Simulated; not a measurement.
Single-point calculation of SbPt

- system: SbPt (F-43m, 2 atoms in the cell)
- method: DFT PBE, scalar-relativistic, plane waves, PAW, no spin polarisation

The structure was built on a prototype by a generator; it need not be a known phase. It belongs to a series of runs on one base structure; here: volume 27.032 Å³/atom. Figures and captions count atoms from 1; the log counts them from 0 in places.

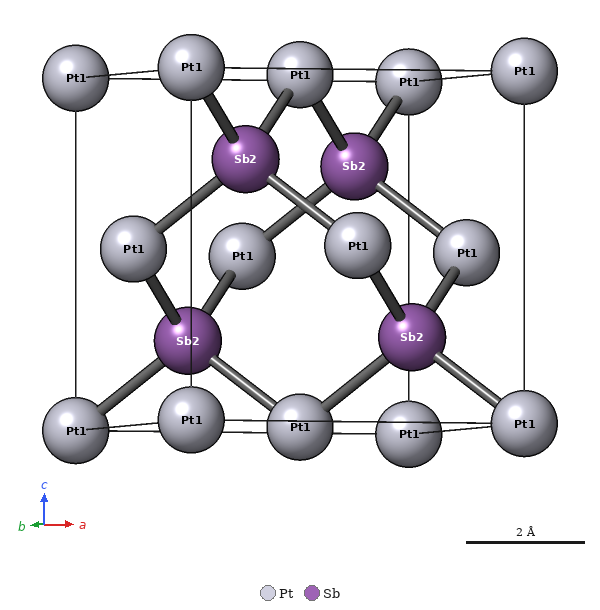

*The structure as given in the input (ball-and-stick view of the cell 4 times as large as that of the calculation, set on its symmetry axes, seen at an oblique angle; atoms are numbered from 1 in the order of the input). An atom can appear more than once, as a periodic image.*

### Input file
```yaml
crystal:
  lattice:
    - [0.0, 3.0011683127, 3.0011683127]
    - [3.0011683127, 0.0, 3.0011683127]
    - [3.0011683127, 3.0011683127, 0.0]
  atoms:
    - { symbol: Pt, position: [0.0, 0.0, 0.0] }
    - { symbol: Sb, position: [0.25, 0.25, 0.25] }
basis:
  ecutwfc: 420
  ecutrho_ratio: 4
kpoints:
  mp_grid: { grid: [6, 6, 6] }
hamiltonian:
  xc: pbe
scf:
  occupations: { method: gaussian, width: 0.05 }
output:
  forces: true
  stress: true
  eigenvalues: true
```

Run on 2 threads of Arm Neoverse V2, 24 GiB of memory available, shared host.

Command:
```bash
dft run input.yaml --threads 2 --pin off --max-ram 2662MiB --backend cpu --events-out ev --progress --plain --runs-dir out
```

### The program's output
```
Engine: dft, aarch64-unknown-linux-gnu
Pseudopotentials: kind: paw
Pseudopotential: Pt, paw, valence charge 18, recommended cutoff 420 eV (normal), Pt.paw
Pseudopotential: Sb, paw, valence charge 15, recommended cutoff 420 eV (normal), Sb.paw
Functional definition: PBE
  parameter kappa = 0.804
  parameter beta = 0.06672455060314922
  exchange = pbe_x(kappa = kappa, mu = beta*pi^2/3)
  correlation = pbe_c(beta = beta)
Crystal: 2 atoms, lattice volume = 54.063 Å³
Basis set: ecut = 420 eV, 1067 PW (Γ), exchange–correlation on 60×60×60 points (8 copies of the dense FFT grid, shifted against one another)
Bands: 21, of which v1, the nominal top of the filled ones, is band 17 counted from 1 (16 counted from 0)
Symmetry: 24 space group operations
Space group: F-43m (ITA 216), of the structure as read, at distance tolerance 3.8e-5 Å
k-points: 16 of 216 (time reversal used)
Non-local potential: Pt, projectors of the file, l = 0: 3, l = 1: 2, l = 2: 2, l = 3: 1
Non-local potential: Sb, projectors of the file, l = 0: 2, l = 1: 2, l = 2: 2, l = 3: 2
PAW form: soft (Blöchl's): semilocal exchange-correlation on the pseudo side does not see the compensation charge
PAW one-centre angular grid: Pt, 590 points (default); XC on 64 Gauss nodes
PAW one-centre angular grid: Sb, 590 points (default); XC on 64 Gauss nodes
Initial density: superposition of atomic densities (neutral atoms: chi_scale 0, normalization atom), corrected by the library's trained network
Initial wavefunctions: pseudopotential atomic-orbital guess
Functional: x = pbe(κ = 0.804, μ = 0.2195149727645171), c = pbe(β = 0.06672455060314922)
SCF iter   1: F=—  HF=-19007.780513 eV  |F-HF|=—  |Δ(HF+E_count)|=         —  Δρ=2.17e-3  dr2=4.05e-3  ethr=1.77e-3  ⟨swp⟩=6.1  Hψ=1638  notcnv=0
preconditioner: auto → LDOS  [insulator: Δε(μ)=0.095 eV  Ē_g=8.861 eV  σ=0.050 eV  W_gap=0.80  n_scr=14 (ndim 8)  ℏωp=19.6 eV  f_vac=0.053  D(μ)=1.79/eV (n_scr^D=14)  ε∞_Penn≈5.9  β→1.0]
SCF iter   2: F=—  HF=-19007.780561 eV  |F-HF|=—  |Δ(HF+E_count)|=   4.82e-5  Δρ=8.60e-4  dr2=3.00e-4  ethr=1.23e-5  ⟨swp⟩=2.1  Hψ=619  notcnv=0
SCF iter   3: F=—  HF=-19007.780564 eV  |F-HF|=—  |Δ(HF+E_count)|=   2.19e-6  Δρ=3.60e-4  dr2=9.38e-5  ethr=9.09e-7  ⟨swp⟩=2.1  Hψ=573  notcnv=0
SCF iter   4: F=—  HF=-19007.780544 eV  |F-HF|=—  |Δ(HF+E_count)|=   1.99e-5  Δρ=1.17e-4  dr2=1.25e-5  ethr=2.84e-7  ⟨swp⟩=2.3  Hψ=411  notcnv=0
SCF iter   5: F=—  HF=-19007.780542 eV  |F-HF|=—  |Δ(HF+E_count)|=   1.72e-6  Δρ=2.71e-5  dr2=5.03e-7  ethr=3.78e-8  ⟨swp⟩=2.3  Hψ=424  notcnv=0
SCF iter   6: F=-19007.780542 eV  HF=-19007.780542 eV  |F-HF|=1.29e-8  |Δ(HF+E_count)|=   2.55e-8  Δρ=5.67e-6  dr2=2.15e-8  ethr=3.03e-10  ⟨swp⟩=7.4  Hψ=1453  notcnv=0
SCF 1 converged in 6 iterations: F = -19007.780542 eV  dr2 = 2.15e-8
  greatest PAW one-centre occupation: 1.000 electrons in one spin orbital (limit 2), on the Pt atom at site 0 (counted from 0), in its partial waves of l = 0
SCF converged after 6 iterations
Free energy (F): -19007.780542 eV
Harris-Foulkes:  -19007.780542 eV  (|F-HF|=1.29e-8)
Internal energy: -19007.778029 eV  (E = F + TS)
E sigma→0 (E₀):  -19007.779285 eV
Entropy (-TS):   -0.002513 eV (-1.257 meV/atom)
Fermi energy:    11.061388 eV
--- Per-component energies (eV) ---
  E_band       = -500.184551
  E_kinetic    = 845.813377
  E_local      = -4170.770998  (includes V_loc(G=0)·N_el)
  E_nonlocal   = 564.261373
  E_hartree    = 1723.517788
  E_xc         = -399.677704
  E_vxc        = -398.312414  (∫ρ·V_xc dr)
  E_paw        = -14032.225668  (= ΣΔE_a)
  E_vpaw       = -788.207618  (= ΣTr[D̂ρ^β])
  E_aug_tail   = 0.000189  (compensation charges beyond the density's cutoff)
  E_ewald      = -3538.696385
  E_smearing   = -0.002513  (= −TS)
  E_closure    = -0.000000  (closes the sum)
  Σ components = -19007.780542   (vs F -19007.780542, Δ=0.00e0)
--- Forces (eV/Å), atoms counted from 1 ---
  atom   1  Pt    -0.00000000     0.00000000     0.00000000
  atom   2  Sb    -0.00000000     0.00000000     0.00000000
  max |Σ_I F_I| component: 4.16e-16 eV/Å
--- Stress (GPa, compression-positive) ---
        0.107512      -0.000000       0.000000
        0.000000       0.107512      -0.000000
        0.000000      -0.000000       0.107512
  P = ⅓ Tr σ = 0.1075 GPa (1.075 kbar)
--- Band table (eV; the first three rows and the last of 16) ---
  k-point 0: bands = ["-87.2904", "-41.5469", "-41.5469", "-41.5469", "-18.0614", "-18.0614", "-18.0614", "-18.0370", "-18.0370", "-0.0713", "6.5592", "6.5592", "6.5592", "8.1215", "8.1215", "14.2588", "14.9872", "14.9872", "14.9872", "17.1210", "17.1210"]
  k-point 1: bands = ["-87.2903", "-41.5473", "-41.5469", "-41.5469", "-18.0629", "-18.0613", "-18.0613", "-18.0365", "-18.0365", "0.1821", "6.4065", "6.6473", "6.6473", "8.0970", "8.0970", "12.2899", "14.2932", "14.2932", "15.0616", "17.7014", "17.7915"]
  k-point 2: bands = ["-87.2903", "-41.5481", "-41.5470", "-41.5470", "-18.0660", "-18.0611", "-18.0611", "-18.0358", "-18.0358", "0.7770", "6.2025", "6.7911", "6.7911", "8.1318", "8.1318", "9.6866", "13.2879", "13.2879", "14.9317", "18.3792", "18.3792"]
  k-point 15: bands = ["-87.2903", "-41.5484", "-41.5476", "-41.5473", "-18.0685", "-18.0626", "-18.0602", "-18.0364", "-18.0332", "1.6101", "5.9556", "7.0229", "7.4666", "8.0967", "8.3917", "8.8222", "9.7962", "10.7582", "16.9281", "17.0267", "20.1395"]
```

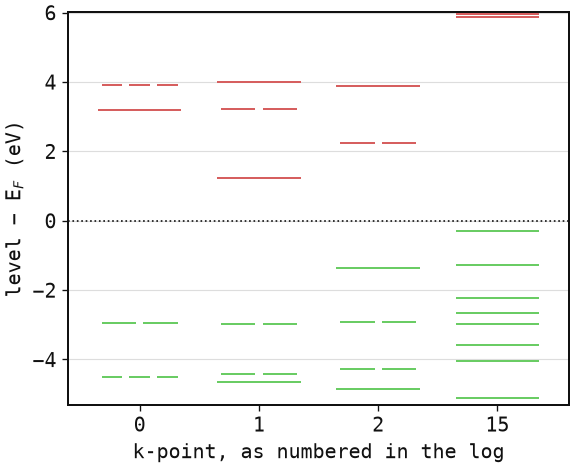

*Kohn–Sham levels near the Fermi level (dotted) at the few k-points that the log prints; levels within 0.02 eV of each other stand side by side.*

The system is metallic on the full mesh.

### Summary

```tsv
quantity	value
outcome	converged
space group (tolerance 0.01 Å)	F-43m (216)
electrons treated	33
free energy	−19007.7805 eV
Fermi energy	11.061 eV
gap on the k-point mesh	none (metallic)
pressure	0.11 GPa
largest force (length of the vector)	under 0.001 eV/Å
wall time	0.79 s (CPU time 1.4 s)
peak memory	0.31 GiB
```

### Remarks

Spin–orbit coupling is left out, which matters for Pt.
